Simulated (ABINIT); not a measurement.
# Tl2Pb: positron calculation (part 1 of 2)

Tl2Pb (Fm-3m, 3 atoms in the cell), computed with Kohn-Sham DFT of a periodic cell, PBEsol, JTH PAW PBE v2.0, no spin polarisation (ABINIT 10.8.3).

The structure was built on a prototype by a generator; it need not be a known phase. The geometry was changed: volume scaled by 0.96.

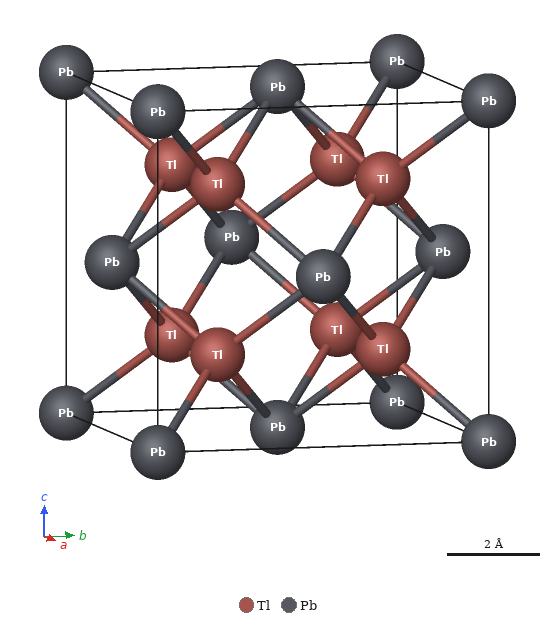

**Figure 1.** The structure as given in the input (ball-and-stick view of the cell 4 times as large as that of the calculation, set on its symmetry axes, seen slightly off an axis). An atom can appear more than once, as a periodic image. Near neighbours in the periodic cell (some may lie outside the picture): Tl has 4 Pb at 3.24 Å; Pb has 8 Tl at 3.24 Å.

**Summary**

- outcome: converged
- space group (tolerance 0.01 Å): Fm-3m (225)
- electrons treated: 40
- free energy: −4456.4003 eV
- positron lifetime (one of the program's estimates): 293.2 ps
- Fermi energy: 5.036 eV
- gap on the k-point mesh: none (metallic)
- pressure: −1.64 GPa
- largest force (length of the vector): under 0.001 eV/Å
- hardware: 1 thread of AMD EPYC (Zen 3), 32 GiB of memory available, shared host
- wall time: 31 s
- peak memory: 0.16 GiB

**Remarks**

Points of doubt noted for this run: PAW basis incomplete for positron. Spin–orbit coupling is left out, which matters for Pb and Tl.

**The input**
```
# Datasets
ndtset 2

# Pseudopotentials
pp_dirpath "./"
pseudos "Tl.GGA_PBE-JTH.xml, Pb.GGA_PBE-JTH.xml"

# Structure
acell 10.0041061156 10.0041061156 10.0041061156
rprim
     0.0000000000     0.7071067812     0.7071067812
     0.7071067812     0.0000000000     0.7071067812
     0.7071067812     0.7071067812     0.0000000000
ntypat 2
znucl 81 82
natom 3
typat 1 1 2
chkprim 0
chksymtnons 0
tolsym 1.0e-6
xred
            1/4            1/4            1/4
            3/4            3/4            3/4
            0.0            0.0            0.0

# Plane-wave basis
ecut 22.0
pawecutdg 44.0

# Exchange and correlation
ixc -116133

# SCF cycle
nstep 80

# Output
iomode 3
prteig 0
prtebands 0
prtwf 0

# Dataset 1: electrons
kptopt1 1
ngkpt1 4 4 4
nshiftk1 1
shiftk1 0.0 0.0 0.0
nband1 24
occopt1 4
tsmear1 0.00367493
tolvrs1 1.0e-10
prtden1 1

# Dataset 2: positron in the electrons' density
positron2 1
ixcpositron2 31
getden2 1
kptopt2 0
nkpt2 1
kpt2 0.0 0.0 0.0
nband2 1
occopt2 2
occ2 1.0
posocc2 1.0
toldfe2 1.0e-7
nline2 10
nnsclo2 2
optforces2 0
optstress2 0
prtden2 0
```

Run as:
```bash
abinit run.abi > log 2>&1
```

**Output**
```
.Version 10.8.3 of ABINIT
 DATASET    1 : space group Fm -3 m (#225); Bravais cF (face-center cubic)
================================================================================
 Values of the parameters that define the memory need for DATASET  1.
     intxc =       0    ionmov =       0      iscf =      17    lmnmax =      18
     lnmax =       6     mgfft =      45  mpssoang =       3    mqgrid =    3001
     natom =       3  nloc_mem =       2    nspden =       1   nspinor =       1
    nsppol =       1      nsym =      48    n1xccc =       1    ntypat =       2
    occopt =       4   xclevel =       2
       mpw =        3511          nfft =       91125          nkpt =           8
 PAW method is used; the additional fine FFT grid is defined by:
   mgfftf=        60    nfftf =    216000
================================================================================
================================================================================

 DATASET    2 : space group Fm -3 m (#225); Bravais cF (face-center cubic)
================================================================================
 Values of the parameters that define the memory need for DATASET  2.
     intxc =       0    ionmov =       0      iscf =      17    lmnmax =      18
     lnmax =       6     mgfft =      45  mpssoang =       3    mqgrid =    3001
     natom =       3  nloc_mem =       2    nspden =       1   nspinor =       1
    nsppol =       1      nsym =      48    n1xccc =       1    ntypat =       2
    occopt =       2   xclevel =       2
       mpw =        1740          nfft =       91125          nkpt =           1
 PAW method is used; the additional fine FFT grid is defined by:
   mgfftf=        60    nfftf =    216000
================================================================================
================================================================================

--------------------------------------------------------------------------------
------------- Echo of variables that govern the present computation ------------
--------------------------------------------------------------------------------
 -outvars: echo values of preprocessed input variables --------
            acell      1.0004106116E+01  1.0004106116E+01  1.0004106116E+01 Bohr
              amu      2.04383300E+02  2.07200000E+02
          chkprim           0
      chksymtnons           0
             ecut      2.20000000E+01 Hartree
           getden1          0
           getden2          1
              ixc     -116133
      ixcpositron1          1
      ixcpositron2         31
           jdtset        1    2
           kptopt1          1
           kptopt2          0
         kptrlatt        4    0    0      0    4    0      0    0    4
          kptrlen1     4.00164245E+01
          kptrlen2     3.00000000E+01
            natom           3
            nband1         24
            nband2          1
           ndtset           2
            ngfft          45      45      45
          ngfftdg          60      60      60
             nkpt1          8
             nkpt2          1
            nline1          4
            nline2         10
           nnsclo1          0
           nnsclo2          2
            nstep          80
             nsym          48
           ntypat           2
           occopt1          4
           occopt2          2
        optforces1          2
        optforces2          0
        optstress1          1
        optstress2          0
        pawecutdg      4.40000000E+01 Hartree
         positron1          0
         positron2          1
           prtden1          1
           prtden2          0
        prtebands           0
           prteig           0
            prtwf           0
            rprim      0.0000000000E+00  7.0710678120E-01  7.0710678120E-01
                       7.0710678120E-01  0.0000000000E+00  7.0710678120E-01
                       7.0710678120E-01  7.0710678120E-01  0.0000000000E+00
           shiftk1     0.00000000E+00  0.00000000E+00  0.00000000E+00
           shiftk2     5.00000000E-01  5.00000000E-01  5.00000000E-01
          spgroup         225
           toldfe1     0.00000000E+00 Hartree
           toldfe2     1.00000000E-07 Hartree
           tolsym      1.00000000E-06
           tolvrs1     1.00000000E-10
           tolvrs2     0.00000000E+00
           tsmear1     3.67493000E-03 Hartree
           tsmear2     1.00000000E-02 Hartree
            typat      1  1  2
           useylm           1
           xangst      1.8716921932E+00  1.8716921932E+00  1.8716921932E+00
                       5.6150765795E+00  5.6150765795E+00  5.6150765795E+00
                       0.0000000000E+00  0.0000000000E+00  0.0000000000E+00
            xcart      3.5369856371E+00  3.5369856371E+00  3.5369856371E+00
                       1.0610956911E+01  1.0610956911E+01  1.0610956911E+01
                       0.0000000000E+00  0.0000000000E+00  0.0000000000E+00
             xred      2.5000000000E-01  2.5000000000E-01  2.5000000000E-01
                       7.5000000000E-01  7.5000000000E-01  7.5000000000E-01
                       0.0000000000E+00  0.0000000000E+00  0.0000000000E+00
            znucl       81.00000   82.00000

================================================================================

 chkinp: Checking input parameters for consistency, jdtset=   1.

 chkinp: Checking input parameters for consistency, jdtset=   2.

================================================================================
== DATASET  1 ==================================================================

--- !DatasetInfo
iteration_state: {dtset: 1, }
dimensions: {natom: 3, nkpt: 8, mband: 24, nsppol: 1, nspinor: 1, nspden: 1, mpw: 3511, }
cutoff_energies: {ecut:  22.0, pawecutdg:  44.0, }
electrons: {nelect:   4.00000000E+01, charge:   0.00000000E+00, occopt:   4.00000000E+00, tsmear:   3.67493000E-03, }
meta: {optdriver: 0, ionmov: 0, optcell: 0, iscf: 17, paral_kgb: 0, }
...

 Real(R)+Recip(G) space primitive vectors, cartesian coordinates (Bohr,Bohr^-1):
 R(1)=  0.0000000  7.0739713  7.0739713  G(1)= -0.0706817  0.0706817  0.0706817
 R(2)=  7.0739713  0.0000000  7.0739713  G(2)=  0.0706817 -0.0706817  0.0706817
 R(3)=  7.0739713  7.0739713  0.0000000  G(3)=  0.0706817  0.0706817 -0.0706817
 Unit cell volume ucvol=  7.0797818E+02 bohr^3
 Angles (23,13,12)=  6.00000000E+01  6.00000000E+01  6.00000000E+01 degrees

 Coarse grid specifications (used for wave-functions):

 getcut: wavevector=  0.0000  0.0000  0.0000  ngfft=  45  45  45
         ecut(hartree)=     22.000   => boxcut(ratio)=   2.08304

 Fine grid specifications (used for densities):

 getcut: wavevector=  0.0000  0.0000  0.0000  ngfft=  60  60  60
         ecut(hartree)=     44.000   => boxcut(ratio)=   2.00854

--- Pseudopotential description ------------------------------------------------
- pspini: atom type   1  psp file is ./Tl.GGA_PBE-JTH.xml
 Pseudopotential format is: paw10
 basis_size (lnmax)=  6 (lmn_size= 18), orbitals=   0   0   1   1   2   2
 Spheres core radius: rc_sph= 2.41559714
 Shapefunction is BESSEL type: shapef(r,l)=aa(1,l)*jl(q(1,l)*r)+aa(2,l)*jl(q(2,l)*r)
 Radius for shape functions =  2.01775809
 Compensation charge density is not taken into account in XC energy/potential

- pspini: atom type   2  psp file is ./Pb.GGA_PBE-JTH.xml
 Pseudopotential format is: paw10
 basis_size (lnmax)=  6 (lmn_size= 18), orbitals=   0   0   1   1   2   2
 Spheres core radius: rc_sph= 2.40264019
 Shapefunction is BESSEL type: shapef(r,l)=aa(1,l)*jl(q(1,l)*r)+aa(2,l)*jl(q(2,l)*r)
 Radius for shape functions =  2.00872932
 Compensation charge density is not taken into account in XC energy/potential

   2.75398240E+03                                ecore*ucvol(ha*bohr**3)
--------------------------------------------------------------------------------

================================================================================

--- !BeginCycle
iteration_state: {dtset: 1, }
solver: {iscf: 17, nstep: 80, nline: 4, wfoptalg: 10, }
tolerances: {tolvrs: 1.00E-10, }
...

     iter   Etot(hartree)      deltaE(h)  residm     nres2
 ETOT  1  -161.86452244191    -1.619E+02 2.136E+00 5.651E+00
 ETOT  2  -163.77193741397    -1.907E+00 5.513E-02 3.257E+00
 ETOT  3  -163.77153271410     4.047E-04 2.059E-02 8.857E-01
 ETOT  4  -163.77007655884     1.456E-03 6.516E-03 1.353E-01
 ETOT  5  -163.76966134326     4.152E-04 5.050E-03 6.713E-03
 ETOT  6  -163.76967723259    -1.589E-05 1.288E-02 1.958E-03
 ETOT  7  -163.76968628603    -9.053E-06 1.610E-02 3.906E-04
 ETOT  8  -163.76969084540    -4.559E-06 1.254E-02 4.507E-05
 ETOT  9  -163.76969180304    -9.576E-07 6.290E-03 7.303E-06
 ETOT 10  -163.76969195526    -1.522E-07 2.679E-03 4.748E-07
 ETOT 11  -163.76969198479    -2.953E-08 1.047E-03 5.203E-08
 ETOT 12  -163.76969198904    -4.249E-09 4.594E-04 6.451E-09
 ETOT 13  -163.76969199000    -9.592E-10 3.874E-04 2.128E-09
 ETOT 14  -163.76969199022    -2.188E-10 3.952E-04 8.208E-11

 At SCF step   14       nres2   =  8.21E-11 < tolvrs=  1.00E-10 =>converged.

 Cartesian components of stress tensor (hartree/bohr^3)
  sigma(1 1)=  5.58756628E-05  sigma(3 2)=  0.00000000E+00
  sigma(2 2)=  5.58756628E-05  sigma(3 1)=  0.00000000E+00
  sigma(3 3)=  5.58756628E-05  sigma(2 1)=  0.00000000E+00

--- !ResultsGS
iteration_state: {dtset: 1, }
comment   : Summary of ground state results
lattice_vectors:
- [  0.0000000,   7.0739713,   7.0739713, ]
- [  7.0739713,   0.0000000,   7.0739713, ]
- [  7.0739713,   7.0739713,   0.0000000, ]
lattice_lengths: [  10.00411,   10.00411,   10.00411, ]
lattice_angles: [ 60.000,  60.000,  60.000, ] # degrees, (23, 13, 12)
lattice_volume:   7.0797818E+02
convergence: {deltae: -2.188E-10, res2:  8.208E-11, residm:  3.952E-04, diffor: null, }
etotal    :  -1.63769692E+02
entropy   :   0.00000000E+00
fermie    :   1.85062842E-01
cartesian_stress_tensor: # hartree/bohr^3
- [  5.58756628E-05,   0.00000000E+00,   0.00000000E+00, ]
- [  0.00000000E+00,   5.58756628E-05,   0.00000000E+00, ]
- [  0.00000000E+00,   0.00000000E+00,   5.58756628E-05, ]
pressure_GPa:  -1.6439E+00
xred      :
- [  2.5000E-01,   2.5000E-01,   2.5000E-01, Tl]
- [  7.5000E-01,   7.5000E-01,   7.5000E-01, Tl]
- [  0.0000E+00,   0.0000E+00,   0.0000E+00, Pb]
cartesian_forces: # hartree/bohr
- [  8.42565253E-31,  -5.45189281E-31,   2.47813310E-31, ]
- [ -7.93002591E-31,   4.95626619E-31,  -1.98250648E-31, ]
- [ -4.95626619E-32,   4.95626619E-32,  -4.95626619E-32, ]
force_length_stats: {min:   8.58450486E-32, max:   1.03371127E-30, mean:   6.91828775E-31, }
...

 Integrated electronic density in atomic spheres:
 ------------------------------------------------
 Atom  Sphere_radius  Integrated_density
    1        2.41560         10.69272991
    2        2.41560         10.69272991
    3        2.40264         11.41009954
```
